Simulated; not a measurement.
# Two runs on LuH3

System: LuH3 (4 atoms in the cell).
Method of the first run: DFT, PBE, plane waves, PAW, no spin polarisation.

The structure was built on a prototype by a generator; it need not be a known phase. The geometry comes from this level: r2SCAN. Text and figures count atoms from 1; the logs count them from 0 in places.

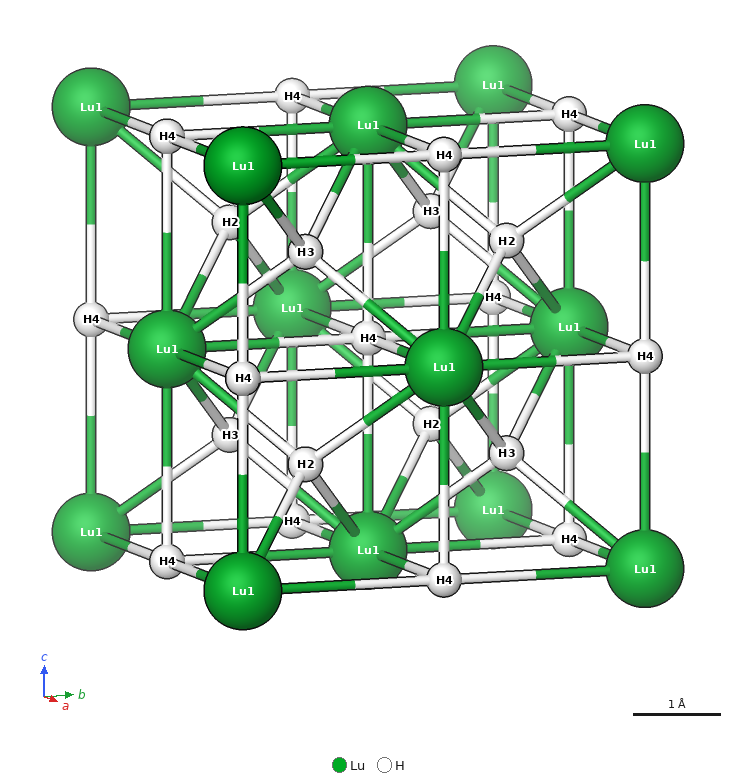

Fig. 1: The input geometry (ball-and-stick view of the cell 4 times as large as that of the calculation, set on its symmetry axes, seen slightly off an axis; atoms are numbered from 1 in the order of the input).

**Input, the first run**
```yaml
crystal:
  lattice:
    - [0.0, 2.4922072494, 2.4922072494]
    - [2.4922072494, 0.0, 2.4922072494]
    - [2.4922072494, 2.4922072494, 0.0]
  atoms:
    - { symbol: Lu, position: [0.0, 0.0, 0.0] }
    - { symbol: H, position: [0.75, 0.75, 0.75] }
    - { symbol: H, position: [0.25, 0.25, 0.25] }
    - { symbol: H, position: [0.5, 0.5, 0.5] }
kpoints:
  mp_grid: { grid: [8, 8, 8] }
  band_path:
    path:
      - [0.0, 0.0, 0.0]
      - [0.5, 0.0, 0.5]
      - [0.625, 0.25, 0.625]
      - [0.375, 0.375, 0.75]
      - [0.5, 0.5, 0.5]
      - [0.5, 0.25, 0.75]
      - [0.0, 0.0, 0.125]
    npoints: 1
hamiltonian:
  xc: pbe
scf:
  occupations: { method: fermi_dirac, width: 0.02 }
  n_extra_bands: 5
output:
  forces: true
  stress: true
  eigenvalues: true
```

Command:
```bash
dft run input.yaml --threads 2 --pin off --max-ram 3686MiB --backend cpu --events-out ev --progress --plain --runs-dir out
```

Hardware: 2 threads of Arm Neoverse N1, 98 GiB of memory available, shared host.

**Output, shortened to warnings, some set-up lines, iterations and results (the first run)**
```
Basis set: ecut = 420 eV, 609 PW (Γ), exchange–correlation on 48×48×48 points (8 copies of the dense FFT grid, shifted against one another)
Symmetry: 48 space group operations
k-points: 29 of 512
Initial density: superposition of atomic densities (neutral atoms: chi_scale 0, normalization atom), corrected by the library's trained network
[...]
SCF iter   1: F=—  HF=-14781.931003 eV  |F-HF|=—  |Δ(HF+E_count)|=         —  Δρ=2.98e-3  dr2=2.37e-3  ethr=1.77e-3  ⟨swp⟩=5.2  Hψ=3119  notcnv=0
SCF iter   2: F=—  HF=-14781.927987 eV  |F-HF|=—  |Δ(HF+E_count)|=   3.02e-3  Δρ=8.63e-4  dr2=1.42e-4  ethr=8.46e-6  ⟨swp⟩=2.8  Hψ=1659  notcnv=0  defer=18
SCF iter   3: F=—  HF=-14781.928003 eV  |F-HF|=—  |Δ(HF+E_count)|=   1.58e-5  Δρ=1.26e-4  dr2=2.06e-6  ethr=5.08e-7  ⟨swp⟩=2.1  Hψ=869  notcnv=0  defer=18
SCF iter   4: F=—  HF=-14781.928026 eV  |F-HF|=—  |Δ(HF+E_count)|=   2.32e-5  Δρ=1.79e-4  dr2=6.13e-6  ethr=7.36e-9  ⟨swp⟩=3.0  Hψ=1340  notcnv=0  defer=18
SCF iter   5: F=—  HF=-14781.928023 eV  |F-HF|=—  |Δ(HF+E_count)|=   3.51e-6  Δρ=5.99e-5  dr2=6.73e-7  ethr=7.36e-9  ⟨swp⟩=3.0  Hψ=1102  notcnv=0  defer=18
SCF iter   6: F=-14781.928023 eV  HF=-14781.928023 eV  |F-HF|=2.51e-8  |Δ(HF+E_count)|=   1.99e-7  Δρ=1.24e-5  dr2=2.10e-8  ethr=3.57e-10  ⟨swp⟩=9.9  Hψ=3522  notcnv=0
SCF 1 converged in 6 iterations: F = -14781.928023 eV  dr2 = 2.10e-8
NSCF: frozen V_eff on 7 k-points
SCF converged after 6 iterations
Free energy (F): -14781.928023 eV
Harris-Foulkes:  -14781.928023 eV  (|F-HF|=2.51e-8)
Internal energy: -14781.927670 eV  (E = F + TS)
E sigma→0 (E₀):  -14781.927846 eV
Entropy (-TS):   -0.000353 eV (-0.088 meV/atom)
Fermi energy:    15.512282 eV
--- Per-component energies (eV) ---
  E_band       = 28.006496
  E_kinetic    = 463.654199
  E_local      = -6610.668783  (includes V_loc(G=0)·N_el)
  E_nonlocal   = 578.686338
  E_hartree    = 2770.496010
  E_xc         = -248.076996
  E_vxc        = -297.151250  (∫ρ·V_xc dr)
  E_paw        = -7374.647529  (= ΣΔE_a)
  E_vpaw       = 352.513615  (= ΣTr[D̂ρ^β])
  E_aug_tail   = -0.003531  (compensation charges beyond the density's cutoff)
  E_ewald      = -4361.367377
  E_smearing   = -0.000353  (= −TS)
  E_closure    = 0.000000  (closes the sum)
  Σ components = -14781.928023   (vs F -14781.928023, Δ=0.00e0)
--- Forces (eV/Å), atoms counted from 1 ---
  atom   1  Lu    -0.00000000     0.00000000    -0.00000000
  atom   2  H      0.00000000    -0.00000000    -0.00000000
  atom   3  H      0.00000000     0.00000000     0.00000000
  atom   4  H      0.00000000    -0.00000000     0.00000000
  max |Σ_I F_I| component: 7.23e-19 eV/Å
--- Stress (GPa, compression-positive) ---
        1.565106       0.000000      -0.000000
        0.000000       1.565106      -0.000000
        0.000000       0.000000       1.565106
  P = ⅓ Tr σ = 1.5651 GPa (15.651 kbar)
```

The second run used a changed input.

**The two runs side by side**

| quantity | the first run | the second run |
| --- | --- | --- |
| outcome | converged | converged |
| free energy per atom (eV) | −3695.4820 | −3698.4562 |
| gap on the mesh (eV) | 0.00 | 0.00 |
| pressure (GPa) | 1.57 | 0.00 |
| largest force (eV/Å) | 0.000 | 0.000 |
| SCF iterations | 6 | 8 |
| irreducible k-points | 29 | 29 |
| plane waves at Γ | 609 | 749 |
| wall time (shared host) | 1.6 s | 4.2 s |

What was changed in the input?

The change (lines with − go, lines with + come):
```diff
-  xc: pbe
+  xc: r2scan
```

The total energies belong to different methods, so their difference says nothing on which is more stable or more accurate. The pressure goes from 1.57 to 0.00 GPa. The functional changes from PBE to r2SCAN. The SCF takes 8 iterations against 6. The default cutoff goes from 420 to 500 eV with the change. The plane waves at Γ go from 609 to 749.

**Output, shortened to warnings, some set-up lines, iterations and results (the second run)**
```
Basis set: ecut = 500 eV, 749 PW (Γ), exchange–correlation on 108×108×108 points (64 copies of the dense FFT grid, shifted against one another)
Symmetry: 48 space group operations
k-points: 29 of 512
Initial density: superposition of atomic densities (neutral atoms: chi_scale 0, normalization atom), corrected by the library's trained network
[...]
SCF iter   1: F=—  HF=-14793.780484 eV  |F-HF|=—  |Δ(HF+E_count)|=         —  Δρ=1.07e-2  dr2=2.09e-2  dr2_τ=2.31e-2  ethr=1.77e-3  ⟨swp⟩=5.3  Hψ=2800  notcnv=0
SCF iter   2: F=—  HF=-14793.836849 eV  |F-HF|=—  |Δ(HF+E_count)|=   5.64e-2  Δρ=9.62e-3  dr2=2.32e-2  dr2_τ=3.07e-3  ethr=7.47e-5  ⟨swp⟩=3.0  Hψ=1447  notcnv=0  defer=18
SCF iter   3: F=—  HF=-14793.824484 eV  |F-HF|=—  |Δ(HF+E_count)|=   1.24e-2  Δρ=4.22e-3  dr2=3.56e-3  dr2_τ=1.44e-4  ethr=7.47e-5  ⟨swp⟩=2.9  Hψ=1389  notcnv=0  defer=18
SCF iter   4: F=—  HF=-14793.824719 eV  |F-HF|=—  |Δ(HF+E_count)|=   2.35e-4  Δρ=1.12e-3  dr2=3.23e-4  dr2_τ=1.36e-5  ethr=1.27e-5  ⟨swp⟩=2.1  Hψ=969  notcnv=0  defer=18
SCF iter   5: F=—  HF=-14793.824642 eV  |F-HF|=—  |Δ(HF+E_count)|=   7.71e-5  Δρ=1.96e-4  dr2=3.24e-6  dr2_τ=1.83e-6  ethr=1.15e-6  ⟨swp⟩=2.0  Hψ=858  notcnv=0  defer=18
SCF iter   6: F=—  HF=-14793.824647 eV  |F-HF|=—  |Δ(HF+E_count)|=   4.65e-6  Δρ=6.23e-5  dr2=3.15e-7  dr2_τ=7.09e-8  ethr=1.16e-8  ⟨swp⟩=2.0  Hψ=889  notcnv=0  defer=18
SCF iter   7: F=—  HF=-14793.824648 eV  |F-HF|=—  |Δ(HF+E_count)|=   5.08e-7  Δρ=3.20e-5  dr2=2.49e-7  dr2_τ=9.05e-9  ethr=3.57e-10  ⟨swp⟩=8.8  Hψ=2894  notcnv=0
SCF iter   8: F=-14793.824648 eV  HF=-14793.824648 eV  |F-HF|=8.91e-9  |Δ(HF+E_count)|=   1.37e-8  Δρ=1.20e-5  dr2=3.66e-8  dr2_τ=9.76e-10  ethr=3.57e-10  ⟨swp⟩=3.2  Hψ=2149  …
SCF 1 converged in 8 iterations: F = -14793.824648 eV  dr2 = 3.66e-8
NSCF: frozen V_eff on 7 k-points
SCF converged after 8 iterations
Free energy (F): -14793.824648 eV
Harris-Foulkes:  -14793.824648 eV  (|F-HF|=8.91e-9)
Internal energy: -14793.824311 eV  (E = F + TS)
E sigma→0 (E₀):  -14793.824479 eV
Entropy (-TS):   -0.000337 eV (-0.084 meV/atom)
Fermi energy:    15.714803 eV
--- Per-component energies (eV) ---
  E_band       = 13.172251
  E_kinetic    = 464.414903
  E_local      = -6612.835130  (includes V_loc(G=0)·N_el)
  E_nonlocal   = 572.842077
  E_hartree    = 2771.445252
  E_xc         = -244.734062
  E_vxc        = -333.930881  (∫ρ·V_xc dr)
  E_paw        = -7384.266089  (= ΣΔE_a)
  E_vpaw       = 362.284599  (= ΣTr[D̂ρ^β])
  E_aug_tail   = -0.001408  (compensation charges beyond the density's cutoff)
  E_vtau       = 17.513700  (kinetic-family band-sum trace: ∫τ·v_τ [+ j·A + Jᵃ·Aᵃ] dr)
  E_ewald      = -4361.367377
  E_core_change = 0.677523  (= ΣΔE_core)
  E_smearing   = -0.000337  (= −TS)
  E_closure    = -0.000000  (closes the sum)
  Σ components = -14793.824648   (vs F -14793.824648, Δ=0.00e0)
--- Forces (eV/Å), atoms counted from 1 ---
  atom   1  Lu    -0.00000000     0.00000000    -0.00000000
  atom   2  H     -0.00000000    -0.00000000     0.00000000
  atom   3  H     -0.00000000     0.00000000    -0.00000000
  atom   4  H      0.00000000     0.00000000     0.00000000
  max |Σ_I F_I| component: 1.01e-18 eV/Å
--- Stress (GPa, compression-positive) ---
       -0.003517       0.000000       0.000000
       -0.000000      -0.003517      -0.000000
        0.000000      -0.000000      -0.003517
  P = ⅓ Tr σ = -0.0035 GPa (-0.035 kbar)
```
